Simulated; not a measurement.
**PBE0/6-31G(d) (spherical functions) run of MnClO3 (MnO3Cl)**

Aim: the vertical ionisation energy of MnClO3 (MnO3Cl) at PBE0/6-31G* (spherical functions), from 2 runs. 

Program for the calculation: unnamed code.

10 further runs of the same task are left out: 9 that didn't finish, 1 set aside as unsound or not needed. Runs told in other sessions of the task aren't counted.

## Step 1: The system as given

The species is MnClO3 (5 atoms), meant as a singlet with charge 0. As SMILES, `[O]=[Mn](=[O])(=[O])[Cl]`. The shape is that of a PBE0-D4/def2-TZVP optimisation.

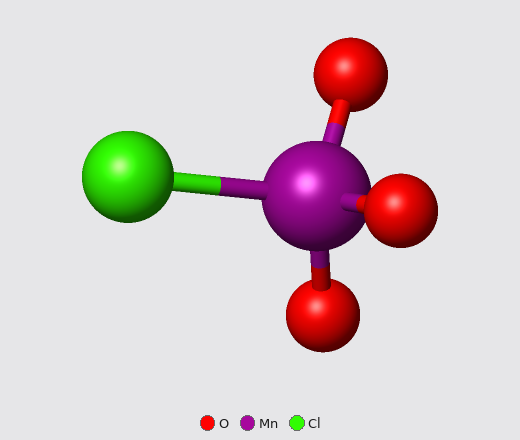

The structure, seen from a chosen angle (oxygen red, manganese purple, chlorine green).

## Step 2: The energy at PBE0/6-31G(d) (spherical functions)

File molecule.yaml:

```yaml
basis:
  gaussian:
    orbitals: 6-31G_st_-spherical.json
crystal:
  periodic: [false, false, false]
  atoms:
    - symbol: O
      position_ang: [-0.552170, -0.393040, 1.439090]
    - symbol: Mn
      position_ang: [-0.001390, -0.140740, 0.020900]
    - symbol: O
      position_ang: [1.449920, -0.643810, -0.116550]
    - symbol: O
      position_ang: [-0.915550, -0.759800, -1.055840]
    - symbol: Cl
      position_ang: [0.019200, 1.937370, -0.287600]
accuracy: high
output: {orbitals: {seedname: orbitals}}
hamiltonian:
  xc: {name: PBE0}
```

The basis set 6-31G* is read from a file made from the Basis Set Exchange's data (not shown).

The run is started by

```bash
dft run molecule.yaml --threads 1 --pin off --max-ram 3480MiB --events-out events.jsonl --progress --plain --runs-dir runs
```

Standard output:

```text
Warning: RAYON_NUM_THREADS=1 ignored (pool sized by the plan → 1); use --threads N
Functional definition: PBE0
  name "PBE0"
  parameter a = 0.25
  parameter kappa = 0.804
  parameter beta = 0.06672455060314922
  exchange = (1 - a)*pbe_x(kappa = kappa, mu = beta*pi^2/3) + a*exact_x
  correlation = pbe_c(beta = beta)
2035 factors; integrals over basis functions are off by at most 3.9e-9 eV
mean field evaluation 1: about -49919.1403 eV, gradient 1.7e2 eV
mean field evaluation 2: about -49446.7096 eV, gradient 5.1e2 eV
mean field evaluation 4: about -49935.3140 eV, gradient 1.5e2 eV
mean field evaluation 8: about -49936.6906 eV, gradient 1.5e2 eV
mean field evaluation 16: about -49961.6757 eV, gradient 8.3e-9 eV
mean field -49961.67574511 eV, -1836.0577183927 hartree, gradient 1.3e-8 eV, S^2 0.000000; 0 other end points of the search recorded, 0 dependent functions left out
reference -49961.67574919 eV, -1836.0577185426 hartree; 33, 33 occupied and 61, 61 virtual orbitals, 2035 factors
Total energy: -49961.67574919 eV, -1836.0577185426 hartree
```

Run time: 15 s. Hardware: 1 thread of Arm Neoverse V2, shared host; peak memory 0.37 GiB.

## Step 3: The doublet cation

File in.yaml:

```yaml
crystal:
  periodic: [false, false, false]
  atoms:
    - {symbol: O, position_ang: [-0.552170, -0.393040, 1.439090]}
    - {symbol: Mn, position_ang: [-0.001390, -0.140740, 0.020900]}
    - {symbol: O, position_ang: [1.449920, -0.643810, -0.116550]}
    - {symbol: O, position_ang: [-0.915550, -0.759800, -1.055840]}
    - {symbol: Cl, position_ang: [0.019200, 1.937370, -0.287600]}
basis:
  gaussian:
    orbitals: 6-31G_st_-spherical.json
total_charge: 1
magnetization:
  spin_polarized: true
  initial_magnetization: 1
hamiltonian:
  xc: {name: PBE0}
accuracy: high
output:
  orbitals: {seedname: orbitals}
```

The basis set 6-31G* is read from a file made from the Basis Set Exchange's data (not shown).

The run is started by

```bash
dft run in.yaml --threads 1 --pin off --max-ram 3480MiB --events-out events.jsonl --progress --plain --runs-dir runs
```

Standard output, shortened:

```text
Warning: RAYON_NUM_THREADS=1 ignored (pool sized by the plan → 1); use --threads N
[... 7 set-up lines as earlier in the session ...]
2035 factors; integrals over basis functions are off by at most 3.9e-9 eV
mean field evaluation 1: about -49917.2459 eV, gradient 9.2e1 eV
mean field evaluation 2: about -49540.3304 eV, gradient 3.3e2 eV
mean field evaluation 4: about -49920.5324 eV, gradient 9.0e1 eV
mean field evaluation 8: about -49948.5793 eV, gradient 1.3e1 eV
mean field evaluation 16: about -49949.4880 eV, gradient 3.7e-1 eV
mean field evaluation 32: about -49949.5628 eV, gradient 1.4e-5 eV
mean field evaluation 64: about -49949.5478 eV, gradient 1.4e-1 eV
mean field -49949.56281868 eV, -1835.6125765570 hartree, gradient 2.5e-8 eV, S^2 0.950986; 6 other end points of the search recorded, 0 dependent functions left out
reference -49949.56282322 eV, -1835.6125767235 hartree; 33, 32 occupied and 61, 62 virtual orbitals, 2035 factors
Total energy: -49949.56282322 eV, -1835.6125767235 hartree
```

Wall time 72 s (1 thread of Arm Neoverse V2, shared host); peak memory 0.59 GiB.

## Step 4: Summary of results

Level: PBE0/6-31G* (spherical functions).

| quantity | value |
| --- | --- |
| singlet MnClO3: total energy | -1836.05772 Eh |
| singlet MnClO3: HOMO energy | -9.88 eV |
| singlet MnClO3: LUMO energy | -5.44 eV |
| singlet MnClO3: HOMO–LUMO gap | 4.43 eV |
| doublet cation: total energy | -1835.61258 Eh |
| doublet cation: HOMO energy (highest over α and β) | -16.46 eV |
| doublet cation: LUMO energy (lowest over α and β) | -14.30 eV |
| doublet cation: ⟨S²⟩ | 0.951 |
| vertical ionisation energy (to the doublet cation) | 12.113 eV |

**Reading.** Removing an electron at fixed nuclei costs 12.11 eV (1169 kJ/mol). The negative HOMO energy of the first species, 9.88 eV, lies 2.24 eV below that difference. ⟨S²⟩ (doublet cation) is 0.95 where a pure doublet has 0.75: the reference is spin-contaminated.
